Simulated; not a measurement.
## Te2Mo (2H monolayer): band edges against the vacuum level

How far do hybrids and GW move each band edge of Te2Mo (2H monolayer) on an absolute scale?

Method: density functionals and G0W0, plane waves, PAW, Coulomb interaction cut off across the vacuum.

### Step 1. The starting structure

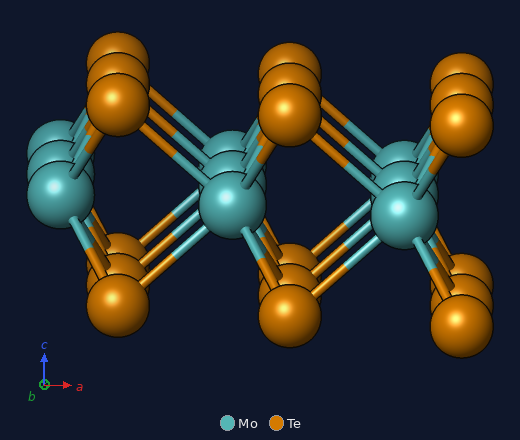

The starting structure, seen nearly edge on (molybdenum teal, tellurium orange). 3×3×1 cells are drawn.

The cell holds 3 atoms: 1 Mo and 2 Te. Its edges and angles: a = 3.555 Å, b = 3.555 Å, c = 30.400 Å, α = 90.0°, β = 90.0°, γ = 120.0°. Vacuum lies along c.

Coordinates:

```cif
data_structure
_symmetry_space_group_name_H-M 'P 1'
_symmetry_Int_Tables_number 1
_cell_length_a 3.5552
_cell_length_b 3.5552
_cell_length_c 30.4000
_cell_angle_alpha 90.000
_cell_angle_beta 90.000
_cell_angle_gamma 120.000
_cell_volume 332.76
loop_
_atom_site_label
_atom_site_type_symbol
_atom_site_fract_x
_atom_site_fract_y
_atom_site_fract_z
_atom_site_occupancy
Mo1 Mo 0.33333 0.66667 0.50000 1
Te2 Te 0.66667 0.33333 0.55946 1
Te3 Te 0.66667 0.33333 0.44054 1
```

The structure was relaxed with PBE. The runs that relaxed it are not among those shown. Spin-orbit coupling is left out unless a step names it. The default PAW set here is soft_1. Its files were made with PBE. The Coulomb interaction is cut off across the vacuum.

### Step 2. PBE, 6×6×1 mesh

Levels along a band path, at the cheap level, show where the edges lie and whether the meshes to come will hold them.

This step: DFT, PBE, plane waves, PAW.

Contents of input.yaml:

```yaml
crystal:
  lattice:
    - [3.5551949043, 0.0, 0.0]
    - [-1.7775974521, 3.0788891025, 0.0]
    - [0.0, 0.0, 30.4]
  atoms:
    - { symbol: Mo, position: [0.3333333333, 0.6666666667, 0.5] }
    - { symbol: Te, position: [0.6666666667, 0.3333333333, 0.5594649961] }
    - { symbol: Te, position: [0.6666666667, 0.3333333333, 0.4405350039] }
  periodic: [true, true, false]
kpoints:
  mp_grid: { grid: [6, 6, 1] }
  band_path:
    path:
      - [0, 0, 0]
      - [0.5, 0, 0]
      - [0.3333333333333, 0.3333333333333, 0]
      - [0, 0, 0]
    npoints: 10
hamiltonian:
  xc: pbe
  pseudopotentials: { kind: paw, paw: { folder: "./paw" } }
scf:
  occupations: { method: fermi_dirac, width: 0.02 }
  n_extra_bands: 5
output:
  eigenvalues: true
  forces: true
  stress: true
  write_density: true
  write_potential: true
  elf: true
  volumetric_format: npy
```

Command:

```console
$ dft run input.yaml --threads 3 --pin off --max-ram 92160MiB --backend cuda --events-out ev --progress --plain --runs-dir out --devices 1 --max-vram 13GiB
```

Numbers of over 12 decimals in the logs are rounded to 6 here.

Log:

```text
scf.n_extra_bands = 5 over 23 filled bands (N_el = 46.0): the run solves 28 bands
GPUs: using 1 of 1 available (devices: 1).
Engine: dft, x86_64-unknown-linux-gnu
Pseudopotentials: kind: paw
Pseudopotential: Mo, paw, valence charge 14, recommended cutoff 420 eV (normal), <dir>
Pseudopotential: Te, paw, valence charge 16, recommended cutoff 420 eV (normal), <dir>
Functional definition: PBE
  parameter kappa = 0.804
  parameter beta = 0.066725
  exchange = pbe_x(kappa = kappa, mu = beta*pi^2/3)
  correlation = pbe_c(beta = beta)
device memory: the entry about to start is reckoned to put 4.2 GiB on a device that reports 56.0 GiB free (of which the cap on the GPU budget leaves the run 13.0 GiB)
GPU FFT provider: cuFFT
GPU libraries: cuBLAS 13.8.2, cuFFT 12.4.0, cuSOLVER 12.3.4
Crystal: 3 atoms, lattice volume = 332.760 Å³
Basis set: ecut = 420 eV, 6407 PW (Γ), exchange–correlation on 48×48×432 points (8 copies of the dense FFT grid, shifted against one another)
Bands: 28, of which v1, the nominal top of the filled ones, is band 23 counted from 1 (22 counted from 0)
Symmetry: 12 space group operations
Space group: P-6m2 (ITA 187), of the structure as read, at distance tolerance 6.9e-5 Å
k-points: 7 of 36 (time reversal used)
Non-local potential: Mo, projectors of the file, l = 0: 3, l = 1: 2, l = 2: 2, l = 3: 1
Non-local potential: Te, projectors of the file, l = 0: 2, l = 1: 2, l = 2: 2, l = 3: 1
PAW form: soft (Blöchl's): semilocal exchange-correlation on the pseudo side does not see the compensation charge
PAW one-centre angular grid: Mo, 590 points (default); XC on 64 Gauss nodes
PAW one-centre angular grid: Te, 590 points (default); XC on 64 Gauss nodes
Initial density: superposition of atomic densities (neutral atoms: chi_scale 0, normalization atom)
Initial wavefunctions: pseudopotential atomic-orbital guess
GPU buffer pool allocated for 124416 grid points (all kernels)
GPU transforms: local potential and band sums: pruned to the plane-wave sphere, on 24×24×216
Functional: x = pbe(κ = 0.804, μ = 0.219515), c = pbe(β = 0.066725)
SCF iter   1: F=—  HF=-18917.621693 eV  |F-HF|=—  |Δ(HF+E_count)|=         —  Δρ=2.40e-2  dr2=2.66e0  ethr=3.10e-3  ⟨swp⟩=18.3  Hψ=1592  notcnv=0
preconditioner: auto → Resta (q_TF=auto, 1.962 Å⁻¹)  ε∞=2.3  [insulator: Δε(μ)=1.106 eV  Ē_g=7.557 eV  σ=0.020 eV  W_gap=1.00  n_scr=18 (ndim 8)  ℏωp=8.6 eV  f_vac=0.739  D(μ)=0.00/eV (n_scr^D=0)  ε∞_Penn≈2.3  vacuum switching on, ρ_ref=4.1e-3 e/Å³]
SCF iter   2: F=—  HF=-18917.310957 eV  |F-HF|=—  |Δ(HF+E_count)|=   3.11e-1  Δρ=1.60e-2  dr2=3.12e0  ethr=3.10e-3  ⟨swp⟩=4.0  Hψ=526  notcnv=0  defer=6
SCF iter   3: F=—  HF=-18917.026070 eV  |F-HF|=—  |Δ(HF+E_count)|=   2.85e-1  Δρ=9.75e-3  dr2=5.15e-1  ethr=3.10e-3  ⟨swp⟩=3.7  Hψ=344  notcnv=0  defer=6
SCF iter   4: F=—  HF=-18916.960229 eV  |F-HF|=—  |Δ(HF+E_count)|=   6.58e-2  Δρ=3.71e-3  dr2=5.06e-2  ethr=1.12e-3  ⟨swp⟩=3.0  Hψ=338  notcnv=0  defer=6
SCF iter   5: F=—  HF=-18916.954359 eV  |F-HF|=—  |Δ(HF+E_count)|=   5.87e-3  Δρ=5.64e-4  dr2=6.84e-4  ethr=1.10e-4  ⟨swp⟩=3.6  Hψ=414  notcnv=0  defer=6
SCF iter   6: F=—  HF=-18916.954534 eV  |F-HF|=—  |Δ(HF+E_count)|=   1.75e-4  Δρ=1.73e-4  dr2=1.37e-4  ethr=1.49e-6  ⟨swp⟩=4.1  Hψ=472  notcnv=0  defer=6
SCF iter   7: F=—  HF=-18916.954410 eV  |F-HF|=—  |Δ(HF+E_count)|=   1.24e-4  Δρ=1.76e-5  dr2=1.25e-6  ethr=2.98e-7  ⟨swp⟩=3.0  Hψ=319  notcnv=0  defer=6
SCF iter   8: F=—  HF=-18916.954676 eV  |F-HF|=—  |Δ(HF+E_count)|=   2.66e-4  Δρ=9.69e-6  dr2=4.93e-7  ethr=2.71e-9  ⟨swp⟩=3.4  Hψ=394  notcnv=0  defer=6
SCF iter   9: F=-18916.954676 eV  HF=-18916.954676 eV  |F-HF|=5.33e-9  |Δ(HF+E_count)|=   6.31e-8  Δρ=1.69e-6  dr2=1.27e-8  ethr=2.17e-10  ⟨swp⟩=26.0  Hψ=2358  notcnv=0
SCF 1 converged in 9 iterations: F = -18916.954676 eV  dr2 = 1.27e-8
[...]
device memory: the entry about to start is reckoned to put 2.9 GiB on a device that reports 56.2 GiB free (of which the cap on the GPU budget leaves the run 13.0 GiB)
NSCF: frozen V_eff on 31 k-points
SCF converged after 9 iterations
Free energy (F): -18916.954676 eV
Harris-Foulkes:  -18916.954676 eV  (|F-HF|=5.33e-9)
Internal energy: -18916.954676 eV  (E = F + TS)
E sigma→0 (E₀):  -18916.954676 eV
Fermi energy:    -4.330927 eV
--- Per-component energies (eV) ---
  E_band       = -1360.273487
  E_kinetic    = 766.196218
  E_local      = -104852.163950  (includes V_loc(G=0)·N_el)
  E_nonlocal   = 282.394134
  E_hartree    = 51910.058109
  E_xc         = -420.260147
  E_vxc        = -422.434803  (∫ρ·V_xc dr)
  E_paw        = -12556.117654  (= ΣΔE_a)
  E_vpaw       = -954.374136  (= ΣTr[D̂ρ^β])
  E_aug_tail   = 0.000227  (compensation charges beyond the density's cutoff)
  E_ewald      = 45952.938387
  E_smearing   = -0.000000  (= −TS)
  E_closure    = -0.000000  (closes the sum)
  Σ components = -18916.954676   (vs F -18916.954676, Δ=0.00e0)
--- Forces (eV/Å), atoms counted from 1 ---
  atom   1  Mo     0.00000000     0.00000000     0.00000000
  atom   2  Te    -0.00000000    -0.00000000     0.00523506
  atom   3  Te     0.00000000    -0.00000000    -0.00523506
  max |Σ_I F_I| component: 1.85e-17 eV/Å
--- 2D stress c σ (N/m, compression-positive) ---
       -0.009572       0.000000       0.000000
       -0.000000      -0.009572      -0.000000
        0.000000       0.000000       0.000000
  P = ½ c Tr σ = -0.0096 N/m
--- Band table (eV; the first three rows and the last of 7) ---
  k-point 0: bands = [... 19 lower, -6.5067, -5.7415, -5.7415, -5.3202, -1.8290 (-1.8290°), -1.8290 (-1.8290°), -1.5580, -1.5580, ... 1 higher]
  k-point 1: bands = [... 19 lower, -6.2120, -6.1748, -5.6897, -5.4119, -2.9213, -2.7118, -2.2270, -1.5691, ... 1 higher]
  k-point 2: bands = [... 19 lower, -6.8530, -6.3080, -5.8113, -5.5523, -3.3993, -3.1472, -2.2452, -1.2979, ... 1 higher]
  k-point 6: bands = [... 19 lower, -7.7806, -7.7754, -6.5923, -4.8687, -3.7932, -2.9894, -2.3713, -0.8667, ... 1 higher]
  ° read free of the cell's end (the report's vacuum.weakly_bound_levels)
```

Run time: 21 s. Hardware: 1 × NVIDIA H100 80GB HBM3 (shared by 6 runs) with 3 threads of AMD EPYC 7R13 (Zen 3), shared host; peak memory 1 GiB; 5.8 s of CPU time.

Reading the cycles: dr2 is the Hartree energy of the density residual (eV), the measure of convergence; HF is the Harris–Foulkes estimate of the energy, which meets the free energy F at convergence.

This step gave:

```
filled bands                    : 23
gap                             : 1.076 eV
valence top at                  : K
conduction bottom at            : K
least direct gap                : 1.076 eV
cell height                     : 30.40 Å
thickness between outer atoms   : 3.615 Å
ionisation potential (top face) : 4.869 eV
electron affinity (top face)    : 3.793 eV
```

The gap is direct, at (0.333, 0.333, 0.000).

Table of planar mean of the electrostatic potential energy by height above the sheet's middle:

```csv
height above the sheet's middle (Å),planar mean of the electrostatic potential energy (eV)
-6,-7.0e-4
-4,-0.149
-2,-11.2
0,-18.4
2,-11.2
4,-0.149
6,-7.0e-4
```

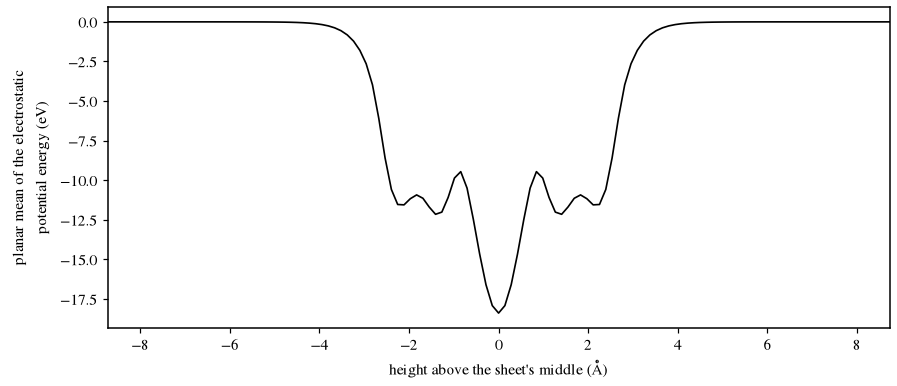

Planar mean of the electrostatic potential energy, plotted against height above the sheet's middle.

### Step 3. r2SCAN, 9×9×1 mesh

r2SCAN sits between gradient functionals and hybrids in what it does to gaps, at little more than semilocal cost.

This step: DFT, r2SCAN, plane waves, PAW.

Contents of input.yaml:

```yaml
crystal:
  lattice:
    - [3.5551949043, 0.0, 0.0]
    - [-1.7775974521, 3.0788891025, 0.0]
    - [0.0, 0.0, 30.4]
  atoms:
    - { symbol: Mo, position: [0.3333333333, 0.6666666667, 0.5] }
    - { symbol: Te, position: [0.6666666667, 0.3333333333, 0.5594649961] }
    - { symbol: Te, position: [0.6666666667, 0.3333333333, 0.4405350039] }
  periodic: [true, true, false]
kpoints:
  mp_grid: { grid: [9, 9, 1] }
  band_path:
    path: [[0.0, 0.0, 0.0], [0.5, 0.0, 0.0], [0.3333333333, 0.3333333333, 0.0]]
    npoints: 1
hamiltonian:
  xc: r2scan
  pseudopotentials: { kind: paw, paw: { folder: "./paw" } }
scf:
  occupations: { method: fixed }
  n_extra_bands: 5
output:
  eigenvalues: true
  forces: true
  stress: true
```

Log:

```text
[...]
GPUs: using 1 of 1 available (devices: 1).
[...]
GPU FFT provider: cuFFT
GPU libraries: cuBLAS 13.8.2, cuFFT 12.4.0, cuSOLVER 12.3.4
Crystal: 3 atoms, lattice volume = 332.760 Å³
Basis set: ecut = 500 eV, 8523 PW (Γ), exchange–correlation on 108×108×900 points (64 copies of the dense FFT grid, shifted against one another)
Bands: 28, of which v1, the nominal top of the filled ones, is band 23 counted from 1 (22 counted from 0)
Symmetry: 12 space group operations
[...]
k-points: 12 of 81 (time reversal used)
[...]
GPU buffer pool allocated for 164025 grid points (all kernels)
GPU transforms: local potential: pruned to the plane-wave sphere, on 25×25×225; band sums: pruned to the plane-wave sphere, on 27×27×225
[...]
--- Forces (eV/Å), atoms counted from 1 ---
  atom   1  Mo     0.00000000     0.00000000     0.00000000
  atom   2  Te     0.00000000    -0.00000000    -0.23122068
  atom   3  Te     0.00000000    -0.00000000     0.23122068
  max |Σ_I F_I| component: 1.85e-17 eV/Å
--- 2D stress c σ (N/m, compression-positive) ---
       -0.248392       0.000000       0.000000
        0.000000      -0.248392       0.000000
        0.000000       0.000000       0.000000
  P = ½ c Tr σ = -0.2484 N/m
--- Band table (eV; the first three rows and the last of 12) ---
  k-point 0: bands = [... 19 lower, -6.7770, -5.9858, -5.9858, -5.4868, -1.8616 (-1.8616°), -1.8616 (-1.8616°), -1.5726, -1.5726, ... 1 higher]
  k-point 1: bands = [... 19 lower, -6.6378, -6.2118, -5.8780, -5.5144, -2.4146, -2.3805, -1.9283, -1.7174, ... 1 higher]
  k-point 2: bands = [... 19 lower, -6.6995, -6.2652, -6.1532, -5.7328, -3.2955, -2.7107, -2.6302, -1.4621, ... 1 higher]
  k-point 11: bands = [... 19 lower, -8.1310, -8.1168, -6.9029, -5.0146, -3.8614, -3.0088, -2.3909, -0.7870, ... 1 higher]
  ° read free of the cell's end (the report's vacuum.weakly_bound_levels)
[key lines of the parts left out:]
SCF converged after 9 iterations
Free energy (F): -18958.279980 eV
Fermi energy:    -5.014598 eV
```

Run time: 23 s. Hardware: 1 × NVIDIA H100 80GB HBM3 (shared by 6 runs) with 3 threads; peak memory 1.4 GiB; 6.6 s of CPU time.

Numbers from this step:

```yaml
gap: 1.153 eV
valence_top_at: K
conduction_bottom_at: K
least_direct_gap: 1.153 eV
cell_height: 30.4 Å
thickness_between_outer_atoms: 3.615 Å
ionisation_potential_top_face: 5.015 eV
electron_affinity_top_face: 3.861 eV
```

The gap stands +0.08 eV against PBE.

### Step 4. HSE06, 6×6×1 mesh

HSE06 mixes in a quarter of exact exchange at short range. Exchange couples all pairs of k points, which makes a full band path dear, so levels are read on the mesh and at chosen points.

This step: DFT, HSE06, plane waves, PAW.

Edit input.yaml of step 3 so:

```diff
@@ -11,3 +11,3 @@
 kpoints:
-  mp_grid: { grid: [9, 9, 1] }
+  mp_grid: { grid: [6, 6, 1] }
   band_path:
@@ -16,3 +16,3 @@
 hamiltonian:
-  xc: r2scan
+  xc: hse06
   pseudopotentials: { kind: paw, paw: { folder: "./paw" } }
@@ -21,5 +21,4 @@
   n_extra_bands: 5
+  convergence: { dr2_threshold: 1.0e-10 }
 output:
   eigenvalues: true
-  forces: true
-  stress: true
```

Log:

```text
[...]
GPUs: using 1 of 1 available (devices: 1).
[...]
davidson cushion auto → on  (no smearing: the cushion is to keep the highest requested band from converging to the state above it; pin scf.eigensolver.cushion to override)
[...]
GPU FFT provider: cuFFT
GPU libraries: cuBLAS 13.8.2, cuFFT 12.4.0, cuSOLVER 12.3.4
Crystal: 3 atoms, lattice volume = 332.760 Å³
Basis set: ecut = 420 eV, 6407 PW (Γ)
[...]
k-point 0: bands = [... 19 lower, -7.1575, -6.2179, -6.2179, -5.7292, -1.5730, -1.5730, -1.2568, -1.2568, ... 1 higher]
  k-point 1: bands = [... 19 lower, -6.8116, -6.7126, -6.1969, -5.8450, -2.7266, -2.4931, -2.0059, -1.2651, ... 1 higher]
  k-point 2: bands = [... 19 lower, -7.4888, -6.8934, -6.2965, -6.0471, -3.2410, -3.0061, -1.9808, -0.9433, ... 1 higher]
  k-point 6: bands = [... 19 lower, -8.5457, -8.4973, -7.2379, -5.1959, -3.7031, -2.8044, -2.0885, -0.4192, ... 1 higher]
  the weakly bound empty levels are not read free of the cell's end (exact_exchange)
[key lines of the parts left out:]
Free energy (F): -18927.760559 eV
Fermi energy:    -5.195935 eV
```

Wall time 33 s (1 × NVIDIA H100 80GB HBM3 (shared by 6 runs) with 3 threads); peak memory 1.5 GiB; 22 s of CPU time.

Numbers from this step:

| Property | Result |
| --- | --- |
| gap | 1.493 eV |
| valence top at | K |
| conduction bottom at | K |
| least direct gap | 1.493 eV |
| ionisation potential (top face) | 5.196 eV |
| electron affinity (top face) | 3.703 eV |

The gap stands +0.42 eV against PBE.

### Step 5. PBE0, 6×6×1 mesh

PBE0 differs from HSE06 by long-range exchange, so the pair shows what that tail is worth.

This step: DFT, PBE0, plane waves, PAW.

Edit input.yaml of step 4 so:

```diff
@@ -16,3 +16,3 @@
 hamiltonian:
-  xc: hse06
+  xc: pbe0
   pseudopotentials: { kind: paw, paw: { folder: "./paw" } }
@@ -21,3 +21,2 @@
   n_extra_bands: 5
-  convergence: { dr2_threshold: 1.0e-10 }
 output:
```

Log:

```text
[...]
GPUs: using 1 of 1 available (devices: 1).
[...]
GPU FFT provider: cuFFT
GPU libraries: cuBLAS 13.8.2, cuFFT 12.4.0, cuSOLVER 12.3.4
Crystal: 3 atoms, lattice volume = 332.760 Å³
Basis set: ecut = 420 eV, 6407 PW (Γ)
Bands: 28, of which v1, the nominal top of the filled ones, is band 23 counted from 1 (22 counted from 0)
Symmetry: 12 space group operations
[...]
k-points: 7 of 36 (time reversal used)
[...]
k-point 0: bands = [... 19 lower, -7.5445, -6.5644, -6.5644, -6.0954, -1.2160, -1.2160, -0.8792, -0.8792, ... 1 higher]
  k-point 1: bands = [... 19 lower, -7.1916, -7.0697, -6.5414, -6.2042, -2.3759, -2.1560, -1.6437, -0.8971, ... 1 higher]
  k-point 2: bands = [... 19 lower, -7.8605, -7.2594, -6.6641, -6.3975, -2.8849, -2.6673, -1.6272, -0.5691, ... 1 higher]
  k-point 6: bands = [... 19 lower, -8.9326, -8.8810, -7.6108, -5.5280, -3.3824, -2.4596, -1.7083, -0.0332, ... 1 higher]
  the weakly bound empty levels are not read free of the cell's end (exact_exchange)
[key lines of the parts left out:]
Free energy (F): -18925.661500 eV
Fermi energy:    -5.527980 eV
```

Elapsed: 60 s, on 1 × NVIDIA H100 80GB HBM3 (shared by 6 runs) with 3 threads; peak memory 1.6 GiB; 27 s of CPU time.

Numbers from this step:

```yaml
gap: 2.146 eV
valence_top_at: K
conduction_bottom_at: K
least_direct_gap: 2.146 eV
ionisation_potential_top_face: 5.528 eV
electron_affinity_top_face: 3.382 eV
```

The gap stands +1.07 eV against PBE.

### Step 6. G0W0@PBE, 166 bands, 9×9×1 mesh

Now the one-shot GW correction: screening in the RPA, then the self-energy of the levels asked for.

This step: G0W0 on PBE, plane waves, PAW.

Contents of input.yaml:

```yaml
crystal:
  lattice:
    - [3.5551949043, 0.0, 0.0]
    - [-1.7775974521, 3.0788891025, 0.0]
    - [0.0, 0.0, 30.4]
  atoms:
    - { symbol: Mo, position: [0.3333333333, 0.6666666667, 0.5] }
    - { symbol: Te, position: [0.6666666667, 0.3333333333, 0.5594649961] }
    - { symbol: Te, position: [0.6666666667, 0.3333333333, 0.4405350039] }
  periodic: [true, true, false]
kpoints:
  mp_grid: { grid: [9, 9, 1] }
hamiltonian:
  xc: pbe
  pseudopotentials: { kind: paw, paw: { folder: "./paw" } }
scf:
  occupations: { method: fixed }
gw:
  n_empty_bands: 143
  ecut_chi: 33.0
  qp_bands: [v2, c2]
  qp_kpoints: band_edges
  screening: { model: contour_deformation }
```

Log:

```text
GPUs: using 1 of 1 available (devices: 1).
[...]
GPU FFT provider: cuFFT
GPU libraries: cuBLAS 13.8.2, cuFFT 12.4.0, cuSOLVER 12.3.4
Crystal: 3 atoms, lattice volume = 332.760 Å³
Basis set: ecut = 420 eV, 6407 PW (Γ)
Bands: 28, of which v1, the nominal top of the filled ones, is band 23 counted from 1 (22 counted from 0)
Symmetry: 12 space group operations
[...]
k-points: 12 of 81 (time reversal used)
[...]
9    25     -3.1999   -15.5152    -3.8837   -20.4108  0.6797    -2.0682    -2.1881  root ?
[...]
11    22     -6.5917   -18.2949     2.3207   -16.1484  0.6858    -6.4191    -6.4174  root
    11    23     -4.8689   -18.2106     0.5911   -18.1092  0.6975    -4.3850    -4.3791  root
    11    24     -3.7915   -15.3758    -3.2120   -19.5789  0.6939    -2.7261    -2.8004  root
    11    25     -2.9885   -12.8840    -3.4047   -17.1974  0.7140    -2.0220    -2.0798  root
[key lines of the parts left out:]
SCF converged after 10 iterations
Free energy (F): -18916.956360 eV
Fermi energy:    -4.868881 eV
```

It took 39 s on 1 × NVIDIA H100 80GB HBM3 (shared by 6 runs) with 3 threads; peak memory 1.4 GiB; 25 s of CPU time.

This step gave:

```yaml
bands_summed: 166
plane_waves_in_the_screening_matrix: 155
g0w0_gap_on_the_mesh: 1.579 eV
k_of_the_valence_top: 0.3333, 0.3333, 0
k_of_the_conduction_bottom: 0.3333, 0.3333, 0
starting_gap_on_the_mesh: 1.077 eV
least_direct_g0w0_gap_on_the_computed_points: 1.579 eV
```

The gap on the mesh goes from 1.08 eV to 1.58 eV, a correction of +0.50 eV. Between the two edge states, bare exchange in place of the xc potential would open the gap by 4.30 eV, and correlation takes back 3.80 eV.

(Continued in part 2 of 2.)

[Paths, hosts, dates, memory and timing lines, banners, echoed tables and standing remarks are left out of the program output.]

[Logs are printed without paths, hosts, clocks, repeated set-up lines and the standing remarks that a program may print on its own settings, such as how far it seeks lower states.]

[Runs of the session that timed out or met a known fault of the program may be left out.]

[Cells called generated may have been cut or substituted from an entry of the Crystallography Open Database or the Materials Project.]

[Hosts, paths, dates, database ids (printed as entryN), source tags and the programs' standing remarks are cut or masked in the printed files.]
